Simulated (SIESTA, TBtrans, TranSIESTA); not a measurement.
# 3 Al atoms in a Si chain: electron transport

Aim: the current through 3 Al atoms in a Si chain as the bias grows, with the potential solved under bias. The current runs along the third cell vector; the first and last atoms are layers of the leads.

Main program and level: SIESTA 5.4.2, TranSIESTA 5.4.2 and TBtrans 5.4.2; PBE, numerical atomic orbitals (DZP), PseudoDojo norm-conserving files converted to PSML; Green functions with half-infinite leads, in the first sound run; inputs show where later runs differ.

### 1. Set-up

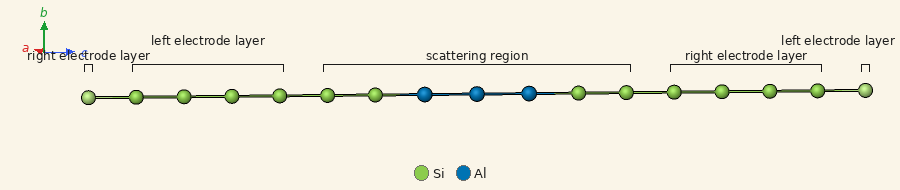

The starting structure, seen from the side, with the c axis across the page (silicon green, aluminium blue). Some periodic images of atoms are drawn too.

The cell holds 15 atoms: 12 Si and 3 Al. Its edges and angles: a = 9.000 Å, b = 9.000 Å, c = 33.548 Å, α = 90.0°, β = 90.0°, γ = 90.0°. Regions: left electrode layer, 4 atoms (4 Si); scattering region, 7 atoms (4 Si and 3 Al); right electrode layer, 4 atoms (4 Si). Vacuum lies along a and b. The structure's axis is c.

Coordinates:

```xyz
15
Lattice="9.0000 0.0000 0.0000 0.0000 9.0000 0.0000 0.0000 0.0000 33.5478" Properties=species:S:1:pos:R:3
Si    4.5000    4.5000    1.1000
Si    4.5000    4.5000    3.3000
Si    4.5000    4.5000    5.5000
Si    4.5000    4.5000    7.7000
Si    4.5000    4.5000    9.9000
Si    4.5000    4.5000   12.1000
Al    4.5000    4.5000   14.3739
Al    4.5000    4.5000   16.7739
Al    4.5000    4.5000   19.1739
Si    4.5000    4.5000   21.4478
Si    4.5000    4.5000   23.6478
Si    4.5000    4.5000   25.8478
Si    4.5000    4.5000   28.0478
Si    4.5000    4.5000   30.2478
Si    4.5000    4.5000   32.4478
```

### 2. The electrode

First the electrode alone: a periodic run of one principal layer, saved for the self-energies. Its Fermi level is the reference for all that follows.

ELEC.fdf

```
SystemLabel ELEC
NumberOfAtoms 4
NumberOfSpecies 2
%block ChemicalSpeciesLabel
  1 14 Si
  2 13 Al
%endblock ChemicalSpeciesLabel
LatticeConstant 1.0 Ang
%block LatticeVectors
  9.000000 0.000000 0.000000
  0.000000 9.000000 0.000000
  0.000000 0.000000 8.800000
%endblock LatticeVectors
AtomicCoordinatesFormat Ang
%block AtomicCoordinatesAndAtomicSpecies
  4.500000 4.500000 1.100000 1
  4.500000 4.500000 3.300000 1
  4.500000 4.500000 5.500000 1
  4.500000 4.500000 7.700000 1
%endblock AtomicCoordinatesAndAtomicSpecies
XC.Functional GGA
XC.Authors PBE
PAO.BasisSize DZP
PAO.EnergyShift 0.01 Ry
PAO.SplitNorm 0.15
Mesh.Cutoff 250 Ry
ElectronicTemperature 300 K
Spin non-polarized
MaxSCFIterations 200
SCF.MustConverge true
SCF.DM.Tolerance 0.0001
SCF.H.Tolerance 0.001 eV
SCF.Mixer.Method Pulay
SCF.Mixer.Weight 0.1
SCF.Mixer.History 10
WriteMullikenPop 1
%block kgrid.MonkhorstPack
  1 0 0 0.0
  0 1 0 0.0
  0 0 36 0.0
%endblock kgrid.MonkhorstPack
Diag.ParallelOverK true
TS.HS.Save true
```

Run with:

```sh
$ OMP_NUM_THREADS=1 mpirun -n 2 siesta ELEC.fdf > main.lead.out
```

What it wrote:

```text
[set-up: chosen lines alone; mixer, timer, moment and ruler lines and repeats of a warning are left out throughout]
                           *  WELCOME TO SIESTA  *
reinit: Reading from file ELEC.fdf
reinit: System Label: ELEC
%block PAO.Basis                 # Define Basis set
# WARNING: This information might be incomplete!
Si                    2                    # Species label, number of l-shells
 n=3   0   2                         # n, l, Nzeta
   5.392      3.847
   1.000      1.000
 n=3   1   2 P   1                   # n, l, Nzeta, Polarization, NzetaPol
   6.844      4.952
   1.000      1.000
Al                    2                    # Species label, number of l-shells
 n=3   0   2                         # n, l, Nzeta
   6.130      4.449
   1.000      1.000
 n=3   1   2 P   1                   # n, l, Nzeta, Polarization, NzetaPol
   7.969      5.883
   1.000      1.000
%endblock PAO.Basis
siesta: System type = chain
initatomlists: Number of atoms, orbitals, and projectors:      4    52    72
redata: Spin configuration                          = none
redata: Mesh Cutoff                                 =   250.0000 Ry
redata: Max. number of SCF Iter                     =      200
Total number of electrons:    16.000000
siesta: k-grid: Number of k-points = 19
Attempting to read DM from file... Failed...
InitMesh: MESH = 90 x 90 x 90 = 729000
InitMesh: Mesh cutoff (required, used) =   250.000   276.377 Ry
[...]
iscf     Eharris(eV)        E_KS(eV)     FreeEng(eV)     dDmax    Ef(eV) dHmax(eV)
   scf:    1     -451.739896     -450.921682     -450.929296  1.255320 -4.636666  0.117447
   scf:    2     -450.924389     -450.923040     -450.930643  0.001372 -4.645235  0.105364
   scf:    3     -450.932824     -450.928207     -450.935683  0.011509 -4.715511  0.013161
   scf:    4     -450.928318     -450.928268     -450.935715  0.001018 -4.717618  0.004528
   scf:    5     -450.928287     -450.928278     -450.935709  0.000513 -4.719944  0.011409
   scf:    6     -450.928258     -450.928269     -450.935715  0.000455 -4.714534  0.000029
   scf:    7     -450.928270     -450.928269     -450.935715  0.000008 -4.714585  0.000147
SCF Convergence by DM+H criterion
max |DM_out - DM_in|         :     0.0000075403
max |H_out - H_in|      (eV) :     0.0001472799
SCF cycle converged after 7 iterations
[...]
siesta: E_KS(eV) =             -450.9283
[...]
Max    0.000032    constrained
[...]
siesta: Final energy (eV):
siesta:  Band Struct. =    -139.297262
siesta:       Kinetic =     156.474668
siesta:       Hartree =     328.029627
siesta:         Edftu =       0.000000
siesta:       Eso     =       0.000000
siesta:    Ext. field =       0.000000
siesta:         Exch. =    -141.552421
siesta:         Corr. =     -17.856133
siesta:     Bulk bias =       0.000000
siesta:   Exch.-corr. =    -159.408554
siesta:  Ion-electron =    -787.996999
siesta:       Ion-ion =      11.972988
siesta:       Ekinion =       0.000000
siesta: D3 dispersion =       0.000000
siesta:         Total =    -450.928269
siesta:         Fermi =      -4.714585
[...]
WARNING: BASIS_ENTHALPY and BASIS_HARRIS_ENTHALPY files are deprecated. They will be removed in future releases.
[...]
Mulliken Atomic Populations:
Atom #   charge [q] valence [e]  Species
     1     0.000000    4.000000  Si
     2    -0.000000    4.000000  Si
     3     0.000000    4.000000  Si
     4    -0.000000    4.000000  Si
--------------------
 Total    -0.000000
[...]
Job completed
Job completed
```

The job ended after 6.7 s (2 MPI ranks of Intel Xeon Platinum 8559C (Emerald Rapids), shared host; peak memory 0.45 GiB).

Numbers from this step:

```
free energy                                    : -450.9357 eV
Fermi energy                                   : -4.715 eV
orbitals                                       : 52
largest coupling past the next principal layer : 0 eV
```

SIESTA lists orbital radii in bohr. The longest on the lead's atoms, 6.84 bohr, is 3.62 Å, so two such orbitals overlap up to 7.24 Å; the nearest atoms of layers two apart are 11.00 Å apart. The projectors of the pseudopotentials let the Hamiltonian reach a little farther than the overlap.

A principal layer may touch only the next one. The stored Hamiltonian has no element past the next layer.

### 3. The junction at zero bias

This step: PBE, numerical atomic orbitals (DZP), PseudoDojo norm-conserving files converted to PSML; open system by non-equilibrium Green functions (TranSIESTA 5.4.2).

The scattering region is made self-consistent with the leads attached; the density comes from a contour in the complex plane, and the charge is free to flow in or out.

DEV.fdf

```
SystemLabel DEV
NumberOfAtoms 15
NumberOfSpecies 2
%block ChemicalSpeciesLabel
  1 14 Si
  2 13 Al
%endblock ChemicalSpeciesLabel
LatticeConstant 1.0 Ang
%block LatticeVectors
  9.000000 0.000000 0.000000
  0.000000 9.000000 0.000000
  0.000000 0.000000 33.547800
%endblock LatticeVectors
AtomicCoordinatesFormat Ang
%block AtomicCoordinatesAndAtomicSpecies
  4.500000 4.500000 1.100000 1
  4.500000 4.500000 3.300000 1
  4.500000 4.500000 5.500000 1
  4.500000 4.500000 7.700000 1
  4.500000 4.500000 9.900000 1
  4.500000 4.500000 12.100000 1
  4.500000 4.500000 14.373900 2
  4.500000 4.500000 16.773900 2
  4.500000 4.500000 19.173900 2
  4.500000 4.500000 21.447800 1
  4.500000 4.500000 23.647800 1
  4.500000 4.500000 25.847800 1
  4.500000 4.500000 28.047800 1
  4.500000 4.500000 30.247800 1
  4.500000 4.500000 32.447800 1
%endblock AtomicCoordinatesAndAtomicSpecies
XC.Functional GGA
XC.Authors PBE
PAO.BasisSize DZP
PAO.EnergyShift 0.01 Ry
PAO.SplitNorm 0.15
Mesh.Cutoff 250 Ry
ElectronicTemperature 300 K
Spin non-polarized
MaxSCFIterations 200
SCF.MustConverge true
SCF.DM.Tolerance 0.002
SCF.H.Tolerance 0.03 eV
TS.SCF.DM.Tolerance 0.0001
TS.SCF.H.Tolerance 2.205e-04 Ry
SCF.Mixer.Method Pulay
SCF.Mixer.Weight 0.1
SCF.Mixer.History 10
WriteMullikenPop 1
%block kgrid.MonkhorstPack
  1 0 0 0.0
  0 1 0 0.0
  0 0 5 0.0
%endblock kgrid.MonkhorstPack
%block TS.Elecs
  Left
  Right
%endblock TS.Elecs
%block TS.Elec.Left
  HS ELEC.TSHS
  chemical-potential Left
  semi-inf-direction -A3
  electrode-position 1
  bulk true
  Eta 0.0001 eV
  Out-of-core true
  tbt.Out-of-core false
%endblock TS.Elec.Left
%block TS.Elec.Right
  HS ELEC.TSHS
  chemical-potential Right
  semi-inf-direction +A3
  electrode-position end -1
  bulk true
  Eta 0.0001 eV
  Out-of-core true
  tbt.Out-of-core false
%endblock TS.Elec.Right
%block TS.ChemPots
  Left
  Right
%endblock TS.ChemPots
%block TS.ChemPot.Left
  mu V/2
  contour.eq
    begin
      C-Left
      T-Left
    end
%endblock TS.ChemPot.Left
%block TS.Contour.C-Left
  part circle
  from -30.0 eV + V/2 to -10 kT + V/2
  points 25
  method g-legendre
%endblock TS.Contour.C-Left
%block TS.Contour.T-Left
  part tail
  from prev to inf
  points 10
  method g-fermi
%endblock TS.Contour.T-Left
%block TS.ChemPot.Right
  mu -V/2
  contour.eq
    begin
      C-Right
      T-Right
    end
%endblock TS.ChemPot.Right
%block TS.Contour.C-Right
  part circle
  from -30.0 eV - V/2 to -10 kT - V/2
  points 25
  method g-legendre
%endblock TS.Contour.C-Right
%block TS.Contour.T-Right
  part tail
  from prev to inf
  points 10
  method g-fermi
%endblock TS.Contour.T-Right
TS.Elecs.Neglect.Principal true
TS.Contours.Eq.Pole 2.5 eV
%block TS.Contours.nEq
  neq
%endblock TS.Contours.nEq
%block TS.Contour.nEq.neq
  part line
  from -|V|/2 - 5 kT to |V|/2 + 5 kT
  delta 0.02 eV
  method mid-rule
%endblock TS.Contour.nEq.neq
SaveElectrostaticPotential true
DM.UseSaveDM true
SolutionMethod transiesta
TS.Voltage 0 eV
TS.SCF.dQ.Converge false
TS.Contours.nEq.Eta 0.005 eV
```

Run with:

```sh
$ OMP_NUM_THREADS=1 mpirun -n 2 siesta DEV.fdf > main.scf0.out
```

What it wrote:

```text
[set-up: chosen lines alone; mixer, timer, moment and ruler lines and repeats of a warning are left out throughout]
                           *  WELCOME TO SIESTA  *
reinit: Reading from file DEV.fdf
reinit: System Label: DEV
# WARNING: This information might be incomplete!
siesta: System type = chain
initatomlists: Number of atoms, orbitals, and projectors:     15   195   270
redata: Spin configuration                          = none
redata: Mesh Cutoff                                 =   250.0000 Ry
redata: Max. number of SCF Iter                     =      200
Total number of electrons:    57.000000
siesta: k-grid: Number of k-points = 3
ts: Voltage                                         =    0.0000 Volts
ts: Electronic temperature                          =  300.000000 K
ts: Solution method                                 =    BTD
ts:           >> Electrodes <<
ts: >> Left
ts:   Semi-infinite direction for electrode         = negative wrt. E3
ts:   Chemical shift                                =    0.000000 eV
ts:   Electronic temperature                        =  300.000000 K
ts:   Bulk H, S in electrode region                 =    T
ts: >> Right
ts:   Semi-infinite direction for electrode         = positive wrt. E3
ts:   Chemical shift                                =    0.000000 eV
ts:   Electronic temperature                        =  300.000000 K
ts:   Bulk H, S in electrode region                 =    T
ts:            >> Residual contour <<
ts:    Number of poles                              =   16
ts:          >> Equilibrium contour <<
 Left principal cell is perfect!
 Right principal cell is perfect!
Attempting to read DM, EDM from TSDE file... Failed...
Attempting to read DM from file... Failed...
transiesta: Initialization run using siesta
InitMesh: MESH = 90 x 90 x 320 = 2592000
InitMesh: Mesh cutoff (required, used) =   250.000   251.463 Ry
[...]
iscf     Eharris(eV)        E_KS(eV)     FreeEng(eV)     dDmax    Ef(eV) dHmax(eV)
   scf:    1    -1484.551921    -1517.981338    -1517.995753  1.542665 -4.405811 24.909061
   scf:    2    -1186.407069    -1442.064311    -1442.097262  0.362737 -5.233633 56.714149
   scf:    3    -1545.830492    -1535.177295    -1535.209775  0.196162 -4.629755  2.808854
   scf:    4    -1535.338084    -1535.589078    -1535.623724  0.031302 -4.628380  1.446850
   scf:    5    -1535.438472    -1535.621237    -1535.655804  0.026011 -4.672002  1.296928
   scf:    6    -1535.655184    -1535.670462    -1535.705446  0.013263 -4.666379  0.341834
   scf:    7    -1535.672307    -1535.675688    -1535.711038  0.005337 -4.694855  0.282889
   scf:    8    -1535.684601    -1535.683739    -1535.720044  0.007473 -4.747471  0.187054
   scf:    9    -1535.684032    -1535.684106    -1535.720643  0.001607 -4.753385  0.107502
   scf:   10    -1535.684662    -1535.684535    -1535.721105  0.000880 -4.755412  0.014240
SCF Convergence by DM+H criterion
max |DM_out - DM_in|         :     0.0008801290
max |H_out - H_in|      (eV) :     0.0142398372
SCF cycle converged after 10 iterations
[...]
*  WELCOME TO TRANSIESTA  *
[...]
transiesta: Charge distribution, target =     57.00000
Total charge                  [Q]  :     57.00000
Device                        [D]  :     23.60678
Left                          [E1] :    14.65164
Left                 / device [C1] :     1.36789
Right                         [E2] :    14.65163
Right                / device [C2] :     1.36789
Other                         [O]  :      1.35418
Excess charge                [dQ]  : -1.06581E-13
ts-q:         D        E1        C1        E2        C2         dQ
ts-q:    23.819    14.652     1.375    14.652     1.376  0.227E+00
[...]
iscf     Eharris(eV)        E_KS(eV)     FreeEng(eV)     dDmax    Ef(eV) dHmax(eV)
ts-scf:    1    -1973.214412    -1971.417235    -1971.417235  0.044586 -4.755412  0.918859
ts-q:    23.157    14.652     1.314    14.652     1.314 -0.557E+00
ts-scf:    2    -1958.985896    -1966.072189    -1966.072189  0.067362 -4.755412  3.354209
ts-q:    23.696    14.652     1.345    14.652     1.345  0.431E-01
ts-scf:    3    -1973.144823    -1969.810579    -1969.810579  0.031863 -4.755412  0.631479
ts-q:    23.642    14.652     1.348    14.652     1.349 -0.318E-02
ts-scf:    4    -1969.591057    -1969.713012    -1969.713012  0.005515 -4.755412  0.053938
ts-q:    23.649    14.652     1.348    14.652     1.348  0.233E-02
ts-scf:    5    -1969.713178    -1969.712570    -1969.712570  0.001124 -4.755412  0.017809
ts-q:    23.649    14.652     1.348    14.652     1.348  0.281E-02
ts-scf:    6    -1969.716192    -1969.714333    -1969.714333  0.000497 -4.755412  0.016723
ts-q:    23.648    14.652     1.349    14.652     1.349  0.422E-02
ts-scf:    7    -1969.722987    -1969.718515    -1969.718515  0.001300 -4.755412  0.010705
ts-q:    23.645    14.652     1.350    14.652     1.350  0.218E-02
ts-scf:    8    -1969.681258    -1969.700122    -1969.700122  0.001036 -4.755412  0.006834
ts-q:    23.647    14.652     1.350    14.652     1.351  0.570E-02
ts-scf:    9    -1969.768229    -1969.733799    -1969.733799  0.000836 -4.755412  0.008623
ts-q:    23.645    14.652     1.350    14.652     1.350  0.229E-02
ts-scf:   10    -1969.667479    -1969.701026    -1969.701026  0.000783 -4.755412  0.006632
ts-q:    23.645    14.652     1.350    14.652     1.350  0.280E-02
ts-scf:   11    -1969.710330    -1969.705622    -1969.705622  0.000103 -4.755412  0.004375
ts-q:    23.646    14.652     1.350    14.652     1.350  0.380E-02
ts-scf:   12    -1969.724506    -1969.714954    -1969.714954  0.000213 -4.755412  0.000114
ts-q:    23.646    14.652     1.350    14.652     1.350  0.382E-02
ts-scf:   13    -1969.715256    -1969.715103    -1969.715103  0.000004 -4.755412  0.000038
SCF Convergence by DM+H criterion
max |DM_out - DM_in|         :     0.0000044042
max |H_out - H_in|      (eV) :     0.0000384118
     Q(TS) - Q(dev)          :     0.0038183504
SCF cycle converged after 13 iterations
[...]
siesta: E_KS(eV) =            -1535.8692
[...]
Max    0.654984    constrained
[...]
Max    0.654984    constrained
[...]
transiesta: Charge distribution, target =     57.00000
Total charge                  [Q]  :     57.00382
Device                        [D]  :     23.64611
Left                          [E1] :    14.65164
Left                 / device [C1] :     1.35013
Right                         [E2] :    14.65163
Right                / device [C2] :     1.35014
Other                         [O]  :      1.35418
Excess charge                [dQ]  :  3.81835E-03
[...]
siesta: Final energy (eV):
siesta:  Band Struct. =    -491.654287
siesta:       Kinetic =     528.572942
siesta:       Hartree =    1110.029501
siesta:         Edftu =       0.000000
siesta:       Eso     =       0.000000
siesta:    Ext. field =       0.000000
siesta:         Exch. =    -495.133971
siesta:         Corr. =     -63.051246
siesta:     Bulk bias =       0.000000
siesta:   Exch.-corr. =    -558.185217
siesta:  Ion-electron =   -2671.822337
siesta:       Ion-ion =      55.535895
siesta:       Ekinion =       0.000000
siesta: D3 dispersion =       0.000000
siesta:         Total =   -1535.869215
ts:         E-dN  =       0.000000
ts:     Band Stru =    -227.134407
ts:       Kinetic =     224.448578
ts:      Ion-elec =   -2801.543861
ts:         Total =   -1969.715103
siesta:         Fermi =      -4.755412
siesta: Atomic forces (eV/Ang):
siesta:      1    0.000000   -0.000000    0.173026
siesta:      2   -0.000000    0.000000   -0.075126
siesta:      3   -0.000000    0.000000    0.279928
siesta:      4   -0.000000    0.000000    0.086508
siesta:      5   -0.000000   -0.000000    0.563059
siesta:      6    0.000000    0.000000   -0.654984
siesta:      7    0.000000    0.000000   -0.347483
siesta:      8    0.000000    0.000000   -0.000001
siesta:      9   -0.000000    0.000000    0.347482
siesta:     10    0.000000    0.000000    0.654980
siesta:     11   -0.000000    0.000000   -0.563043
siesta:     12    0.000000   -0.000000   -0.086468
siesta:     13    0.000000    0.000000   -0.279912
siesta:     14    0.000000    0.000000    0.075105
siesta:     15   -0.000000    0.000000   -0.173071
siesta: ----------------------------------------
siesta:    Tot    0.000000    0.000000   -0.000000
[...]
WARNING: BASIS_ENTHALPY and BASIS_HARRIS_ENTHALPY files are deprecated. They will be removed in future releases.
[...]
Mulliken Atomic Populations:
Atom #   charge [q] valence [e]  Species
     1    -0.000955    4.000955  Si
     2    -0.003030    4.003030  Si
     3     0.001248    3.998752  Si
     4    -0.001057    4.001057  Si
     5     0.018262    3.981738  Si
     6     0.227042    3.772958  Si
     7    -0.228197    3.228197  Al
     8    -0.030447    3.030447  Al
     9    -0.228197    3.228197  Al
    10     0.227042    3.772958  Si
    11     0.018257    3.981743  Si
    12    -0.001056    4.001056  Si
    13     0.001252    3.998748  Si
    14    -0.003026    4.003026  Si
    15    -0.000955    4.000955  Si
--------------------
 Total    -0.003818
[...]
dhscf: Vacuum level (max, mean) =   -0.035205   -0.185585 eV
[...]
Job completed
Job completed
```

Run time: 51 s. Hardware: 2 MPI ranks; peak memory 0.77 GiB.

Numbers from this step:

```yaml
orbitals: 195
excess_charge_of_the_open_region: 0.00382 e
```

The open region is not held to a fixed charge; it ends 0.0038 electron over neutrality, which is small.

[end of part 1 of 4]

[Logs are printed without paths, hosts, clocks, repeated set-up lines and the standing remarks that a program may print on its own settings, such as how far it seeks lower states.]

[Hosts, paths, dates, database ids (printed as entryN), source tags and the programs' standing remarks are cut or masked in the printed files.]

[The hand estimate by Mott's formula is printed only where it lies within 25 % of the full integral.]
